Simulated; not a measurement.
# CuH₄NO (SMILES [NH3+][Cu-][OH]): what the fields show

```xyz
7

N    -1.0476    0.6233   -0.2007
Cu    0.6436   -0.2612    0.0323
O     2.2626   -0.9918    0.1660
H    -1.7961   -0.0424   -0.3650
H    -1.0206    1.2539   -0.9962
H    -1.2983    1.1723    0.6155
H     2.2563   -1.7541    0.7481
```

Geometry: PBE0-D4/def2-TZVP.

All numbers below come from RKS PBE0-D4/def2-TZVPP.

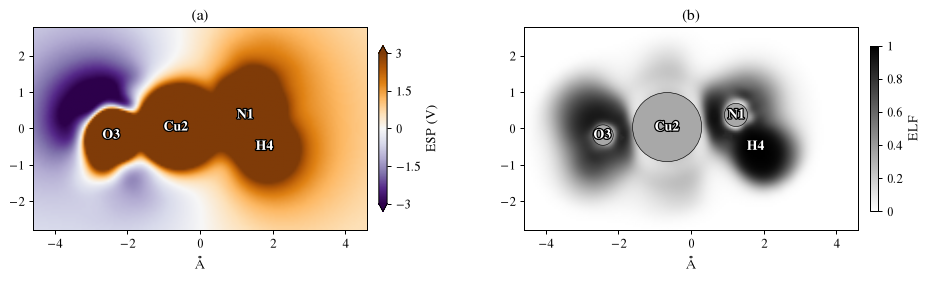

Figure 1. (a) electrostatic potential; (b) electron localisation function on the plane of atoms Cu2, N1 and H4. Grey discs cover the atomic cores in the ELF map.

Read the bonding off the picture.

The section cuts through N, Cu, O and H sites.
Cu–O (1.78 Å): the ELF peaks at about 0.85 in the valence shell of O, 0.6 Å from its nucleus, and is about 0.20 at the midpoint.
Cu–N (1.92 Å): the ELF peaks at about 0.95 in the valence shell of N, 0.6 Å from its nucleus, and is about 0.25 at the midpoint.
N–H (1.02 Å): the ELF climbs to about 1 towards the hydrogen, as it does in any bond to H (an ordinary covalent bond to hydrogen).
In this plane, outside the dense part of the molecule, the potential is most negative (−3.9 V) near O3.

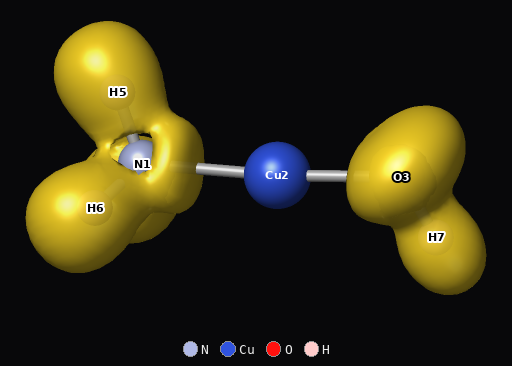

Figure 2. Isosurface of the electron localisation function at 0.75 (yellow), seen at a tilt. Only the valence region is drawn (cores and ρ < 0.01 e/Å³ removed).

Describe the localisation domains.

At this value the surface marks out one joined region spread over several atoms (H, N), in which their bonds and any lone pairs are merged and one joined region spread over several atoms (H, O), in which their bonds and any lone pairs are merged.

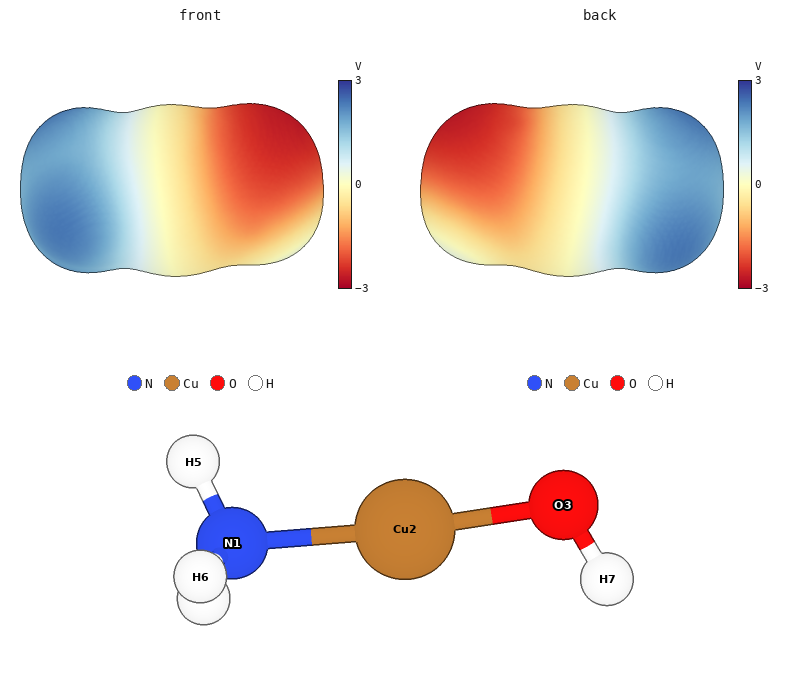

Figure 3. The molecular electrostatic potential painted on the density surface at 0.001 e/bohr³, seen from the front and from behind; red is negative and blue positive. The bare structure is drawn below in the same view.

Describe the electrostatic potential map.

The most negative region (about −2.7 V, or −62 kcal/mol for a unit charge) lies over O3, the most positive (about +2.3 V, or +53 kcal/mol for a unit charge) over H4, H5 and H6. O3 is a likely acceptor of a hydrogen bond.

Run time: the PBE0-D4/def2-TZVPP single point behind this (7 atoms in its input) took 1.4 s on 4 threads of Arm Neoverse V1. Launch command: `dft run in.yaml --threads 4 --pin off --events-out ev --progress --plain --max-ram 10444MiB`. The host was shared, and the program was a development build.
